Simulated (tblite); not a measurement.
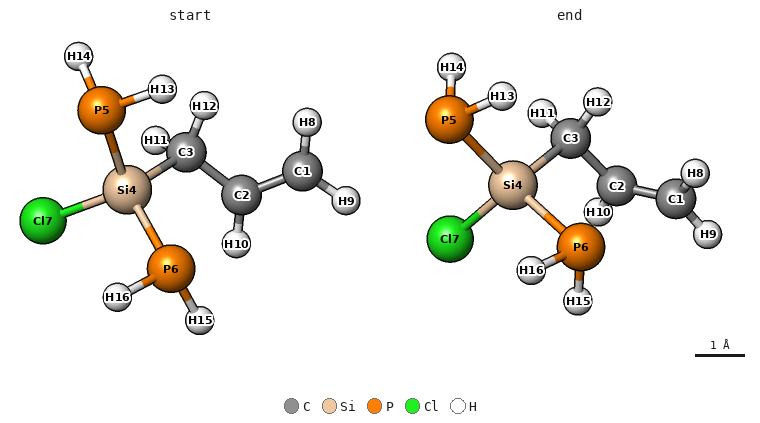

The structure of C3H9ClP2Si before (left) and after (right) a relaxation, at one scale.

Style: ball-and-stick. Shown at a tilt.

These are results of GFN2-xTB geometry optimisation, gas phase in tblite, not measurements. 

> Summarise the run.

After 179 geometry steps the energy has fallen by 130.2 kJ/mol. H8 moves most after the best rigid fit: 1.12 Å. Largest moves by element: H 1.12 Å, P 0.76 Å, Cl 0.68 Å, C 0.58 Å, Si 0.16 Å. Among the contacts that change: P5–H13 1.469 → 1.385 Å, P6–H16 1.464 → 1.386 Å, Si4–P6 2.203 → 2.268 Å, C3–Si4 1.868 → 1.933 Å. Bond angles that change, for instance: Si4–P6–H15 114.5° → 94.4°, H13–P5–H14 108.1° → 92.5°, Si4–P5–H13 107.7° → 93.2°. Among other motions, groups turn about C3–Si4 by about 30°, C2–C3 by about 25°. Cost: 3.1 s on 1 thread of AMD EPYC 7R43 64-Core Processor (shared host).
